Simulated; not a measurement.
Two G0W0 runs on WO2 (2H monolayer).

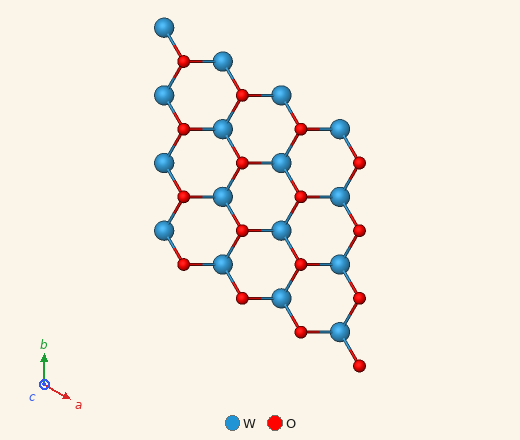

The structure (tungsten blue, oxygen red). 4×4×1 cells are drawn.

The cell holds 3 atoms: 1 W and 2 O. Its edges and angles: a = 2.808 Å, b = 2.808 Å, c = 28.100 Å, α = 90.0°, β = 90.0°, γ = 120.0°. Vacuum lies along c.

```xyz
3
Lattice="2.8080 0.0000 0.0000 -1.4040 2.4318 0.0000 0.0000 0.0000 28.1000" Properties=species:S:1:pos:R:3
W     0.0000    1.6212   14.0500
O     1.4040    0.8106   15.2777
O     1.4040    0.8106   12.8223
```

The structure was relaxed with PBEsol. The runs that relaxed it are not among those shown. Spin-orbit coupling is left out unless a run names it.

The first (start PBEsol, 6×6×1 mesh, 172 empty bands, screening to 54 eV, PAW set soft_1 files; 4 threads of Arm Neoverse N1, shared host) gave, on its mesh: starting gap 1.43 eV, G0W0 gap 2.56 eV, mean of 1 + 4πα/V (set by the cell height) 2.27, 54 s.

The second gave: starting gap 1.43 eV, G0W0 gap 2.75 eV, mean of 1 + 4πα/V (set by the cell height) 2.31, 16 s.

Question: What was changed in the input? Choose among start, files, mesh, bands and cutoff, frequency model or another key.

Changed: empty bands from 172 to 61 and screening cutoff (eV) from 54.0 to 27.0. The starting gap stayed, which rules out the functional and points to the GW step. Other changes could give like numbers; this is the one that was made.

Limits: not at the basis limit; coarse mesh for a sheet; no spin-orbit coupling.

[Paths, hosts, dates, memory and timing lines, banners, echoed tables and standing remarks are left out of the program output.]

[Logs are printed without paths, hosts, clocks, repeated set-up lines and the standing remarks that a program may print on its own settings, such as how far it seeks lower states.]

[Runs of the session that timed out or met a known fault of the program may be left out.]

[Cells called generated may have been cut or substituted from an entry of the Crystallography Open Database or the Materials Project.]

[Hosts, paths, dates, database ids (printed as entryN), source tags and the programs' standing remarks are cut or masked in the printed files.]
